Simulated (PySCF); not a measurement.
## Si₂H₃SF: single-point calculation

The run: single-point calculation of Si₂H₃SF. Method and program: CCSD(T)/ANO-RCC-MB, RHF, sfX2C (PySCF 2.14.0).

The geometry was optimised with HF/MINAO.

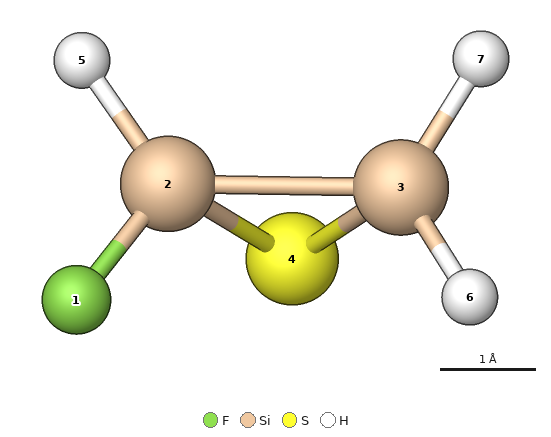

*The input geometry (ball-and-stick view, seen at a tilt; atoms are numbered from 1 in the order of the input).*

Bond lengths as drawn: F–Si 1.73 Å, H–Si 1.60 to 1.61 Å, Si–Si 2.46 Å and S–Si 2.37 to 2.39 Å.

**Input file (run.py)**
```python
from pyscf import gto, cc

system = gto.M(
    atom='''
F   -2.516959   0.294073   0.285768
Si  -0.995919   0.359982  -0.541350
Si   1.104169  -0.158664   0.619831
S    0.044629  -1.747705  -0.824960
H   -1.146403   1.279315  -1.851532
H    1.079249  -0.538073   2.176430
H    2.492435   0.443072   0.090013
''',
    verbose=3,
    basis='ano-rcc-mb',
    charge=0,
    max_memory=1860,
)

mf = system.RHF()
mf = mf.x2c()
mf.kernel()

mycc = cc.CCSD(mf)
mycc.kernel()
e_t = mycc.ccsd_t()
e_tot = mycc.e_tot + e_t
print('E(%s) = %.9f' % ('CCSD(T)', e_tot))
```

Run on 1 thread of Intel Xeon @ 2.50GHz (Skylake/Cascade Lake), 189 GiB of memory available, shared host.

Command:
```bash
OMP_NUM_THREADS=1 python run.py
```

**What the program printed**
```
converged SCF energy = -1078.79513908623
E(CCSD) = -1078.949727941953  E_corr = -0.1545888557186617
CCSD(T) correction = -0.00597983352624176
E(CCSD(T)) = -1078.955707775
```

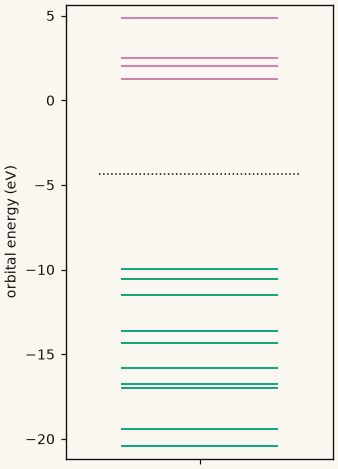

*Orbital energies near the frontier (SCF reference); the dotted line parts filled from empty levels, and levels within 0.02 eV of each other stand side by side.*

Highest filled −9.96 eV, lowest empty 1.29 eV, 11.25 eV apart.

**Key numbers**

```json
{"quantity": "outcome", "value": "converged"}
{"quantity": "total energy", "value": "−1078.955708 hartree"}
{"quantity": "SCF energy", "value": "−1078.795139 hartree"}
{"quantity": "correlation energy", "value": "−0.160569 hartree"}
{"quantity": "(T) correction", "value": "−0.005980 hartree"}
{"quantity": "basis functions", "value": "35"}
{"quantity": "T1 diagnostic", "value": "0.009"}
{"quantity": "HOMO of the SCF reference", "value": "−9.96 eV"}
{"quantity": "LUMO of the SCF reference", "value": "1.29 eV"}
{"quantity": "wall time", "value": "13 s"}
{"quantity": "peak memory", "value": "0.15 GiB"}
```
